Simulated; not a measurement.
# A single-molecule junction: meta-phenylene with amine ends, between Au (111) faces with adatoms

Where do the molecule's levels lie against the Fermi level, and what passes?

Program: an electronic-structure code. Level of theory: DFT PBE, plane waves, PAW; relaxation of a junction, electrodes held but for their tips, in the first sound run; inputs show where later runs differ. Results are calculated unless marked as measured.

## 1. The structure

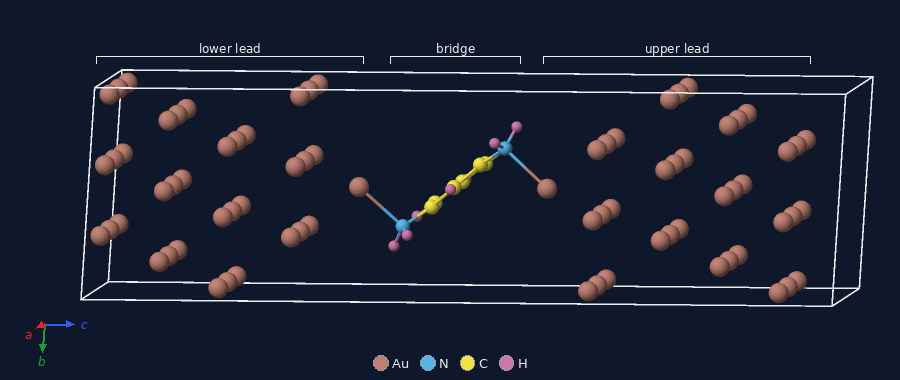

Start, viewed from the side, with the c axis across the page; gold pink, nitrogen blue, carbon yellow, hydrogen pink.

The cell holds 90 atoms: 74 Au, 2 N, 6 C and 8 H. Its edges and angles: a = 8.825 Å, b = 8.825 Å, c = 28.391 Å, α = 90.0°, β = 90.0°, γ = 60.0°. Electrodes: Au (111) 3x3 face with an adatom; the apex atoms were set 7.111 Å apart; the free molecule is Nc1cccc(N)c1. Regions: lower lead, 37 atoms (37 Au); bridge, 16 atoms (2 N, 6 C and 8 H); upper lead, 37 atoms (37 Au). The structure is stacked along c, and the current runs across the ab planes.

## 2. Relaxation of the scattering region

The bridge and the electrodes' tips relax, while 72 atoms stay at the lead's spacing, so that the ends still repeat as a lead.

input.yaml

```yaml
crystal:
  lattice:
    - [8.8246926292, 0.0, 0.0]
    - [4.4123463146, 7.6424079975, 0.0]
    - [0.0, 0.0, 28.3906231066]
  atoms:
    - { symbol: Au, position: [0.722222222, 0.722222222, 0.0] }
    - { symbol: Au, position: [0.722222222, 0.055555556, 0.0] }
    - { symbol: Au, position: [0.722222222, 0.388888889, 0.0] }
    - { symbol: Au, position: [0.055555556, 0.722222222, 0.0] }
    - { symbol: Au, position: [0.055555556, 0.055555556, 0.0] }
    - { symbol: Au, position: [0.055555556, 0.388888889, 0.0] }
    - { symbol: Au, position: [0.388888889, 0.722222222, 0.0] }
    - { symbol: Au, position: [0.388888889, 0.055555556, 0.0] }
    - { symbol: Au, position: [0.388888889, 0.388888889, 0.0] }
    - { symbol: Au, position: [0.833333333, 0.833333333, 0.084597549] }
    - { symbol: Au, position: [0.833333333, 0.166666667, 0.084597549] }
    - { symbol: Au, position: [0.833333333, 0.5, 0.084597549] }
    - { symbol: Au, position: [0.166666667, 0.833333333, 0.084597549] }
    - { symbol: Au, position: [0.166666667, 0.166666667, 0.084597549] }
    - { symbol: Au, position: [0.166666667, 0.5, 0.084597549] }
    - { symbol: Au, position: [0.5, 0.833333333, 0.084597549] }
    - { symbol: Au, position: [0.5, 0.166666667, 0.084597549] }
    - { symbol: Au, position: [0.5, 0.5, 0.084597549] }
    - { symbol: Au, position: [0.944444444, 0.944444444, 0.169195097] }
    - { symbol: Au, position: [0.944444444, 0.277777778, 0.169195097] }
    - { symbol: Au, position: [0.944444444, 0.611111111, 0.169195097] }
    - { symbol: Au, position: [0.277777778, 0.944444444, 0.169195097] }
    - { symbol: Au, position: [0.277777778, 0.277777778, 0.169195097] }
    - { symbol: Au, position: [0.277777778, 0.611111111, 0.169195097] }
    - { symbol: Au, position: [0.611111111, 0.944444444, 0.169195097] }
    - { symbol: Au, position: [0.611111111, 0.277777778, 0.169195097] }
    - { symbol: Au, position: [0.611111111, 0.611111111, 0.169195097] }
    - { symbol: Au, position: [0.055555556, 0.055555556, 0.253792646] }
    - { symbol: Au, position: [0.055555556, 0.388888889, 0.253792646] }
    - { symbol: Au, position: [0.055555556, 0.722222222, 0.253792646] }
    - { symbol: Au, position: [0.388888889, 0.055555556, 0.253792646] }
    - { symbol: Au, position: [0.388888889, 0.388888889, 0.253792646] }
    - { symbol: Au, position: [0.388888889, 0.722222222, 0.253792646] }
    - { symbol: Au, position: [0.722222222, 0.055555556, 0.253792646] }
    - { symbol: Au, position: [0.722222222, 0.388888889, 0.253792646] }
    - { symbol: Au, position: [0.722222222, 0.722222222, 0.253792646] }
    - { symbol: Au, position: [0.5, 0.5, 0.332468366] }
    - { symbol: "N", position: [0.378605671, 0.694115894, 0.389902746] }
    - { symbol: C, position: [0.343713059, 0.605083864, 0.425318339] }
    - { symbol: C, position: [0.189483607, 0.597614209, 0.424230332] }
    - { symbol: C, position: [0.159230772, 0.499999277, 0.457701287] }
    - { symbol: C, position: [0.287098879, 0.402384306, 0.491172186] }
    - { symbol: C, position: [0.44879773, 0.394915161, 0.490084126] }
    - { symbol: C, position: [0.473940286, 0.49999957, 0.457701203] }
    - { symbol: "N", position: [0.572722336, 0.305883806, 0.525499754] }
    - { symbol: H, position: [0.468439656, 0.728223915, 0.399421923] }
    - { symbol: H, position: [0.269221843, 0.796168135, 0.375947024] }
    - { symbol: H, position: [0.090301256, 0.670054282, 0.397756304] }
    - { symbol: H, position: [0.036124638, 0.499999004, 0.457701297] }
    - { symbol: H, position: [0.260356956, 0.32994406, 0.517646244] }
    - { symbol: H, position: [0.597014284, 0.499999631, 0.457701147] }
    - { symbol: H, position: [0.696664252, 0.271776054, 0.515980516] }
    - { symbol: H, position: [0.565391316, 0.203831248, 0.539455464] }
    - { symbol: Au, position: [0.5, 0.5, 0.582934085] }
    - { symbol: Au, position: [0.277777778, 0.277777778, 0.661609805] }
    - { symbol: Au, position: [0.277777778, 0.611111111, 0.661609805] }
    - { symbol: Au, position: [0.277777778, 0.944444444, 0.661609805] }
    - { symbol: Au, position: [0.611111111, 0.277777778, 0.661609805] }
    - { symbol: Au, position: [0.611111111, 0.611111111, 0.661609805] }
    - { symbol: Au, position: [0.611111111, 0.944444444, 0.661609805] }
    - { symbol: Au, position: [0.944444444, 0.277777778, 0.661609805] }
    - { symbol: Au, position: [0.944444444, 0.611111111, 0.661609805] }
    - { symbol: Au, position: [0.944444444, 0.944444444, 0.661609805] }
    - { symbol: Au, position: [0.388888889, 0.388888889, 0.746207354] }
    - { symbol: Au, position: [0.388888889, 0.722222222, 0.746207354] }
    - { symbol: Au, position: [0.388888889, 0.055555556, 0.746207354] }
    - { symbol: Au, position: [0.722222222, 0.388888889, 0.746207354] }
    - { symbol: Au, position: [0.722222222, 0.722222222, 0.746207354] }
    - { symbol: Au, position: [0.722222222, 0.055555556, 0.746207354] }
    - { symbol: Au, position: [0.055555556, 0.388888889, 0.746207354] }
    - { symbol: Au, position: [0.055555556, 0.722222222, 0.746207354] }
    - { symbol: Au, position: [0.055555556, 0.055555556, 0.746207354] }
    - { symbol: Au, position: [0.5, 0.5, 0.830804903] }
    - { symbol: Au, position: [0.5, 0.833333333, 0.830804903] }
    - { symbol: Au, position: [0.5, 0.166666667, 0.830804903] }
    - { symbol: Au, position: [0.833333333, 0.5, 0.830804903] }
    - { symbol: Au, position: [0.833333333, 0.833333333, 0.830804903] }
    - { symbol: Au, position: [0.833333333, 0.166666667, 0.830804903] }
    - { symbol: Au, position: [0.166666667, 0.5, 0.830804903] }
    - { symbol: Au, position: [0.166666667, 0.833333333, 0.830804903] }
    - { symbol: Au, position: [0.166666667, 0.166666667, 0.830804903] }
    - { symbol: Au, position: [0.611111111, 0.611111111, 0.915402451] }
    - { symbol: Au, position: [0.611111111, 0.944444444, 0.915402451] }
    - { symbol: Au, position: [0.611111111, 0.277777778, 0.915402451] }
    - { symbol: Au, position: [0.944444444, 0.611111111, 0.915402451] }
    - { symbol: Au, position: [0.944444444, 0.944444444, 0.915402451] }
    - { symbol: Au, position: [0.944444444, 0.277777778, 0.915402451] }
    - { symbol: Au, position: [0.277777778, 0.611111111, 0.915402451] }
    - { symbol: Au, position: [0.277777778, 0.944444444, 0.915402451] }
    - { symbol: Au, position: [0.277777778, 0.277777778, 0.915402451] }
kpoints:
  mp_grid: { grid: [2, 2, 1] }
scf:
  occupations: { method: fermi_dirac, width: 0.1 }
hamiltonian:
  xc: pbe
relax:
  constraints:
    - { sites: [0, 1, 2, 3, 4, 5, 6, 7, 8, 9, 10, 11, 12, 13, 14, 15, 16, 17, 18, 19, 20, 21, 22, 23, 24, 25, 26, 27, 28, 29, 30, 31, 32, 33, 34, 35, 54, 55, 56, 57, 58, 59, 60, 61, 62, 63, 64, 65, 66, 67, 68, 69, 70, 71, 72, 73, 74, 75, 76, 77, 78, 79, 80, 81, 82, 83, 84, 85, 86, 87, 88, 89] }
  f_tol: 0.05
  max_steps: 35
```

Command:

```sh
> dft run input.yaml --threads 16 --pin off --max-ram 61440MiB --backend cuda --events-out ev --progress --plain --runs-dir out --max-vram 78GiB
```

Numbers of over 12 decimals in the logs are rounded to 6 here.

What it wrote:

```text
Warning: the atoms were moved onto the symmetric positions of the space group found under crystal.symmetry.tolerance 1.0e-5 (fractional; no operation is sought that the atoms, as they stand in a round, miss by more than twice it, and no atom is moved by as much as it), and the run uses the moved positions. Before a round's move an operation carried an atom to 1.45e-5 Å from where it should land, the largest such dist [...]
[...]
SCF 1 converged in 7 iterations: F = -975443.099313 eV  dr2 = 3.25e-5
[...]
SCF 2 converged in 5 iterations: F = -975443.269330 eV  dr2 = 7.23e-5
[...]
SCF 3 converged in 6 iterations: F = -975443.351583 eV  dr2 = 3.64e-6
[...]
SCF 4 converged in 7 iterations: F = -975443.396586 eV  dr2 = 2.10e-6
[...]
SCF 5 converged in 7 iterations: F = -975443.427734 eV  dr2 = 3.08e-6
[...]
SCF 6 converged in 6 iterations: F = -975443.447057 eV  dr2 = 1.55e-5
[...]
SCF 7 converged in 6 iterations: F = -975443.458221 eV  dr2 = 6.03e-6
[...]
SCF 8 converged in 6 iterations: F = -975443.463361 eV  dr2 = 3.67e-6
[...]
SCF 9 converged in 6 iterations: F = -975443.465102 eV  dr2 = 5.46e-7
[...]
SCF 10 converged in 5 iterations: F = -975443.465331 eV  dr2 = 9.74e-8
[...]
SCF converged after 5 iterations
[...]
- { symbol: Au, position: [0.388889, 0.388889, 0.253793] }
    - { symbol: Au, position: [0.388888889, 0.722222222, 0.253793] }
    - { symbol: Au, position: [0.722222, 0.055556, 0.253793] }
    - { symbol: Au, position: [0.722222, 0.388889, 0.253793] }
    - { symbol: Au, position: [0.722222, 0.722222222, 0.253793] }
    - { symbol: Au, position: [0.512563, 0.499424, 0.329170] }
    - { symbol: N, position: [0.312110, 0.670450, 0.385600] }
    - { symbol: C, position: [0.270266, 0.586329, 0.422130] }
    - { symbol: C, position: [0.112226, 0.585331, 0.421586] }
    - { symbol: C, position: [0.077346, 0.500000, 0.457701] }
    - { symbol: C, position: [0.197557, 0.414669, 0.493816] }
    - { symbol: C, position: [0.356595, 0.413671, 0.493272] }
    - { symbol: C, position: [0.392669, 0.500000, 0.457701] }
    - { symbol: N, position: [0.482560, 0.329550, 0.529802] }
    - { symbol: H, position: [0.360658, 0.745777, 0.398404] }
    - { symbol: H, position: [0.207147, 0.746950, 0.364499] }
    - { symbol: H, position: [0.018015, 0.650652, 0.393292] }
    - { symbol: H, position: [-0.046155, 0.500000, 0.457701] }
    - { symbol: H, position: [0.168667, 0.349348, 0.522110] }
    - { symbol: H, position: [0.516402, 0.500000, 0.457701] }
    - { symbol: H, position: [0.606436, 0.254223, 0.516999] }
    - { symbol: H, position: [0.454097, 0.253050, 0.550904] }
    - { symbol: Au, position: [0.511987, 0.500576, 0.586232] }
    - { symbol: Au, position: [0.277778, 0.277777778, 0.661610] }
    - { symbol: Au, position: [0.277778, 0.611111111, 0.661610] }
    - { symbol: Au, position: [0.277778, 0.944444, 0.661610] }
    - { symbol: Au, position: [0.611111111, 0.277777778, 0.661610] }
    - { symbol: Au, position: [0.611111, 0.611111111, 0.661610] }
    - { symbol: Au, position: [0.6111111115, 0.944444, 0.661610] }
    - { symbol: Au, position: [0.944444, 0.277777778, 0.661610] }
    - { symbol: Au, position: [0.9444444445, 0.611111111, 0.661610] }
    - { symbol: Au, position: [0.944444, 0.944444, 0.661610] }
    - { symbol: Au, position: [0.388889, 0.388889, 0.746207] }
    - { symbol: Au, position: [0.388888889, 0.722222222, 0.746207] }
    - { symbol: Au, position: [0.388889, 0.055556, 0.746207] }
    - { symbol: Au, position: [0.722222, 0.388889, 0.746207] }
    - { symbol: Au, position: [0.722222, 0.722222222, 0.746207] }
    - { symbol: Au, position: [0.722222, 0.055556, 0.746207] }
    - { symbol: Au, position: [0.055556, 0.388889, 0.746207] }
    - { symbol: Au, position: [0.055556, 0.722222222, 0.746207] }
    - { symbol: Au, position: [0.055556, 0.055556, 0.746207] }
    - { symbol: Au, position: [0.5, 0.500000, 0.830805] }
    - { symbol: Au, position: [0.5, 0.833333, 0.830805] }
    - { symbol: Au, position: [0.500000, 0.166667, 0.830805] }
    - { symbol: Au, position: [0.833333, 0.500000, 0.830805] }
    - { symbol: Au, position: [0.833333, 0.833333, 0.830805] }
    - { symbol: Au, position: [0.833333, 0.166667, 0.830805] }
    - { symbol: Au, position: [0.166667, 0.500000, 0.830805] }
    - { symbol: Au, position: [0.166666667, 0.833333, 0.830805] }
    - { symbol: Au, position: [0.166667, 0.166667, 0.830805] }
    - { symbol: Au, position: [0.611111, 0.611111111, 0.915402] }
    - { symbol: Au, position: [0.6111111115, 0.944444, 0.915402] }
    - { symbol: Au, position: [0.611111111, 0.277777778, 0.915402] }
    - { symbol: Au, position: [0.9444444445, 0.611111111, 0.915402] }
    - { symbol: Au, position: [0.944444, 0.944444, 0.915402] }
    - { symbol: Au, position: [0.944444, 0.277777778, 0.915402] }
    - { symbol: Au, position: [0.277778, 0.611111111, 0.915402] }
    - { symbol: Au, position: [0.277778, 0.944444, 0.915402] }
    - { symbol: Au, position: [0.277778, 0.277777778, 0.915402] }
```

Elapsed: 16 s, on 1 × NVIDIA GB200 with 16 threads of Arm Neoverse V2, shared host; peak memory 1.8 GiB.

The steps of the relaxation:

```tsv
step	energy less that of the first step (eV)	largest force component (eV/Å)
1	0.0000	1.2243
2	-0.1700	0.7328
3	-0.2523	0.2144
4	-0.2973	0.2045
5	-0.3284	0.2328
6	-0.3477	0.2697
7	-0.3589	0.2258
8	-0.3640	0.1440
9	-0.3658	0.0532
10	-0.3660	0.0070
```

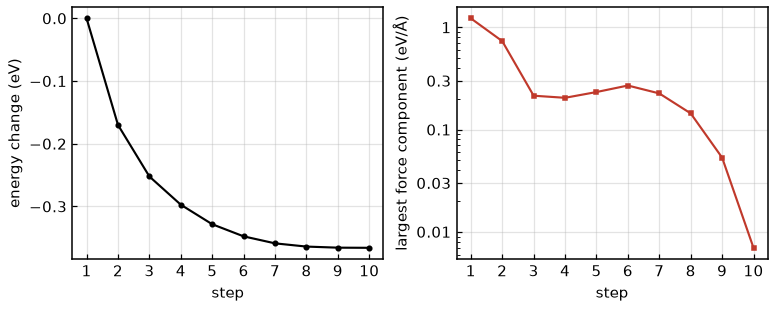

Energy and largest force along the relaxation.

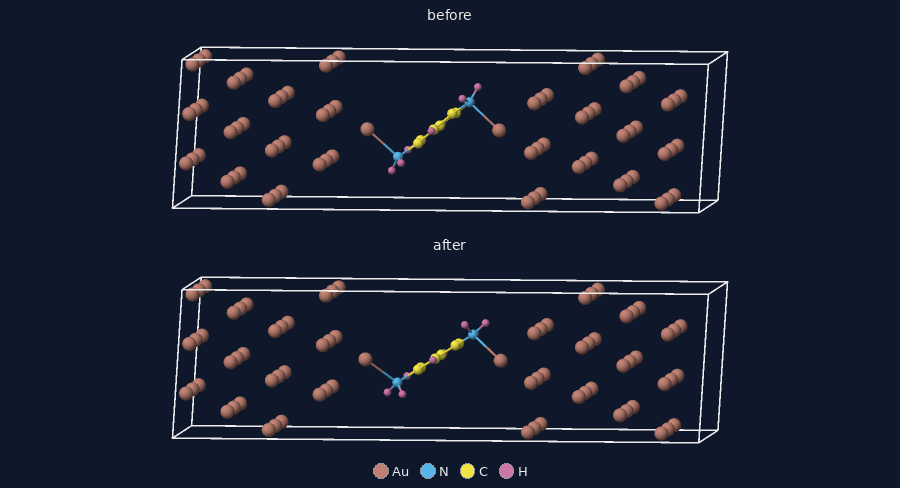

Before and after, at one scale.

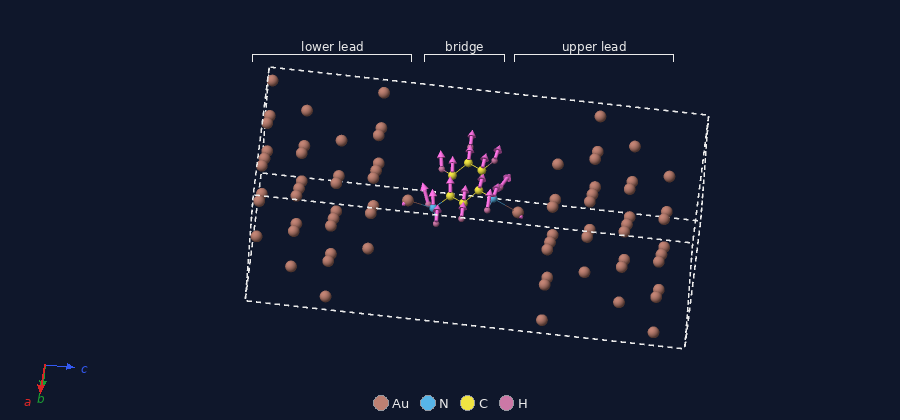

Displacements in the relaxation, exaggerated; the longest in the cell stands for 0.91 Å.

The atoms that moved most (Å):

```tsv
atom	dx	dy	dz	length
H53	-0.765	0.376	0.325	0.912
H47	-0.765	-0.376	-0.325	0.912
H52	-0.874	-0.134	0.029	0.884
H46	-0.874	0.134	-0.029	0.884
C43	-0.731	0.143	0.091	0.750
C39	-0.731	-0.143	-0.091	0.750
H50	-0.724	0.148	0.127	0.749
H48	-0.724	-0.148	-0.127	0.749
```

This step gave:

```
energy at zero smearing : -975442.8640 eV
```

The largest force component on a free atom ends at 0.007 eV/Å, under the limit of 0.05. The apex atoms end 7.30 Å apart, and their nearest bridge atoms lie at 2.30 Å (Au–N) and 2.30 Å (Au–N).

(Continued in part 2 of 3.)

[Logs are printed without paths, hosts, clocks, repeated set-up lines and the standing remarks that a program may print on its own settings, such as how far it seeks lower states.]

[Hosts, paths, dates, database ids (printed as entryN), source tags and the programs' standing remarks are cut or masked in the printed files.]
